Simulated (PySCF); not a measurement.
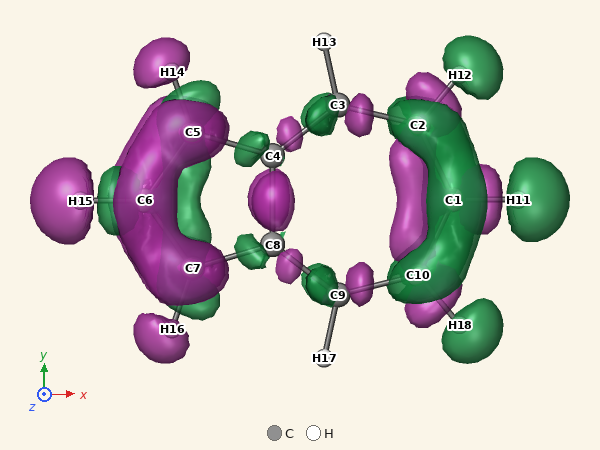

Figure 1: C$_{10}$H$_{8}$, SMILES `c1ccc2cccc2cc1`. Change of the electron density in a uniform field of 0.51 V/Å, surfaces at ±0.006 e/Å³ (green: gain, purple: loss).

Level of theory: HF/6-31+G* (PySCF), at a geometry from GFN2-xTB. No frequency check shows the geometry to be a minimum. The basis has diffuse s and p functions alone, which still leaves polarisabilities too small, most of all across bonds.

Geometry (Å), atoms numbered from 1:

```
C1       2.4826   -0.0000    0.0000
C2       1.8951    1.2576    0.0000
C3       0.5474    1.5877    0.0000
C4      -0.5467    0.7436    0.0000
C5      -1.8866    1.1368    0.0000
C6      -2.6893   -0.0000    0.0000
C7      -1.8867   -1.1367    0.0000
C8      -0.5468   -0.7436    0.0000
C9       0.5474   -1.5877    0.0000
C10      1.8950   -1.2576    0.0000
H11      3.5670   -0.0001    0.0000
H12      2.5837    2.0940    0.0000
H13      0.3159    2.6478    0.0000
H14     -2.2339    2.1539    0.0000
H15     -3.7656   -0.0002    0.0000
H16     -2.2340   -2.1538    0.0000
H17      0.3158   -2.6478    0.0000
H18      2.5836   -2.0941    0.0000
```

The field was applied in both directions; the picture shows the one opposite to the script's first.

Along which Cartesian direction does the field point?

Along −x: electrons gather on the +x side, against the field.

What dipole is induced, and what polarisability does it imply?

The induced dipole is 4.75 D (along the field); α along this axis, from the fields in both directions, is 185 bohr³ (27.4 Å³).

The PySCF run behind this (18 atoms in its input) took 9.6 s of wall time on one thread of Intel Xeon 6975P-C (Granite Rapids). The host was shared with other jobs.
